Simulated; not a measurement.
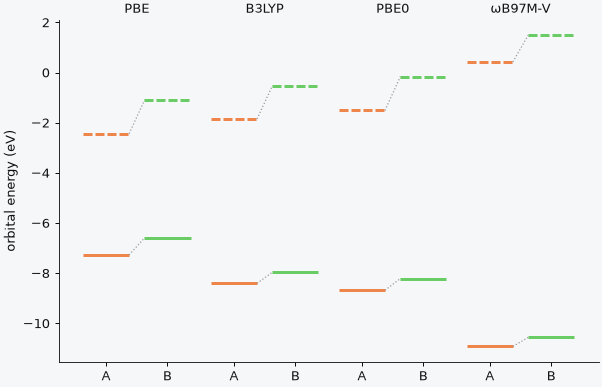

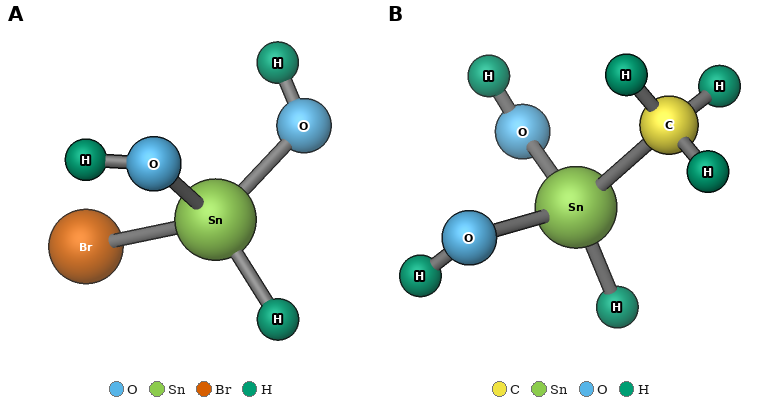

One change: A, SnH₃O₂Br (SMILES [OH][SnH]([OH])[Br]), becomes B, CH₆O₂Sn (SMILES [CH3][SnH]([OH])[OH]). Br on Sn is replaced by CH₃. HOMO (solid) and LUMO (dashed) computed in def2-TZVPP at PBE0-D4/def2-TZVP geometries, both minima by their frequencies, gas phase. Empty levels above zero depend strongly on the basis.

What does the change do to HOMO and LUMO?

Answer. PBE: the HOMO rises by 0.67 eV, the LUMO rises by 1.33 eV, and the separation goes from 4.83 to 5.49 eV. B3LYP: the HOMO rises by 0.44 eV, the LUMO rises by 1.32 eV, and the separation goes from 6.56 to 7.44 eV. PBE0: the HOMO rises by 0.47 eV, the LUMO rises by 1.35 eV, and the separation goes from 7.17 to 8.05 eV. ωB97M-V: the HOMO rises by 0.36 eV, the LUMO rises by 1.07 eV, and the separation goes from 11.35 to 12.05 eV.

Do the functionals agree on the effect?

Answer. They agree on the direction for both levels; the HOMO shift lies between 0.36 and 0.67 eV and the LUMO shift between 1.07 and 1.35 eV, while the separations themselves differ by up to 6.6 eV between functionals.

Known limits of this run: core potentials past krypton; spin-orbit coupling is left out, and with Sn it can shift these values.
